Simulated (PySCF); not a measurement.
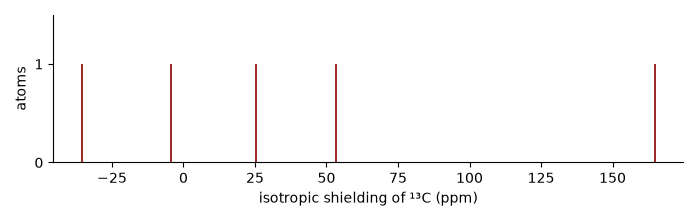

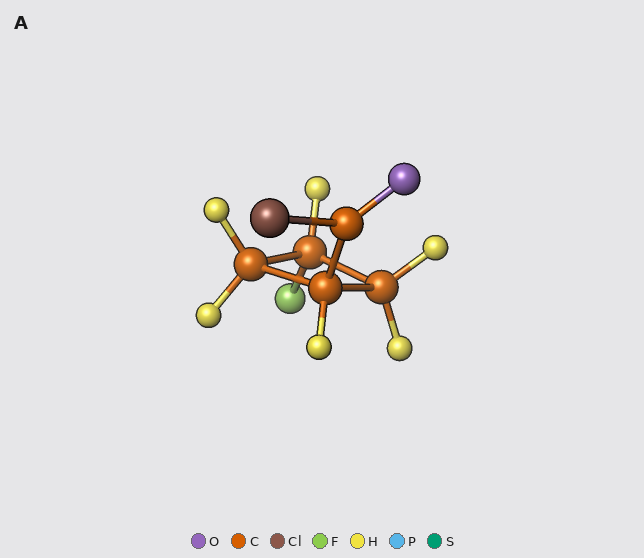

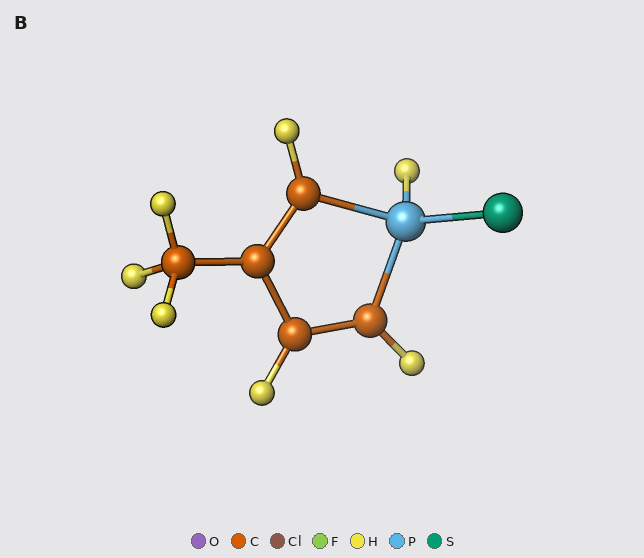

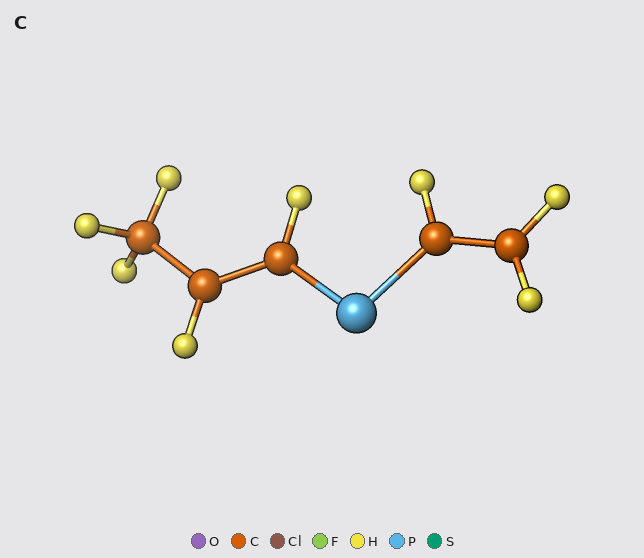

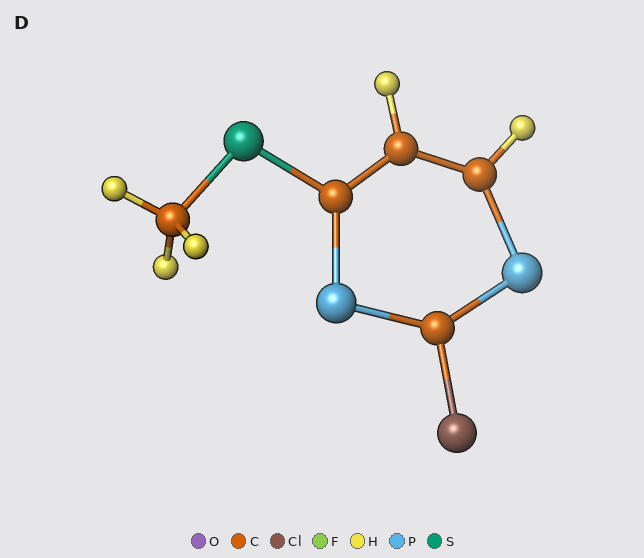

The sticks are computed shieldings of one of the molecules, for one fixed geometry (GFN2-xTB) with near-equal lines merged to their mean. Low shielding means a high chemical shift. Method: GIAO PBE0/pcSseg-1 NMR shielding, non-relativistic, gas phase (PySCF 2.14.0).

**Match the spectrum to a structure.**

D, `CSc1ccpc(Cl)p1`. Its 5 C atoms give lines at −35.5, −4.5, 25.5, 53.2, 164.7 ppm.

The geometry is semi-empirical. Around P such bond lengths and angles can be off by a tenth of an ångström or more and by several degrees, and values that hang on the shape move with them.

Run times: 4 timed runs behind this (PBE0/pcSseg-1 NMR shielding; inputs of 14 atoms) needed 43 s to 1.7 min of wall time each, on one thread (processor not recorded).
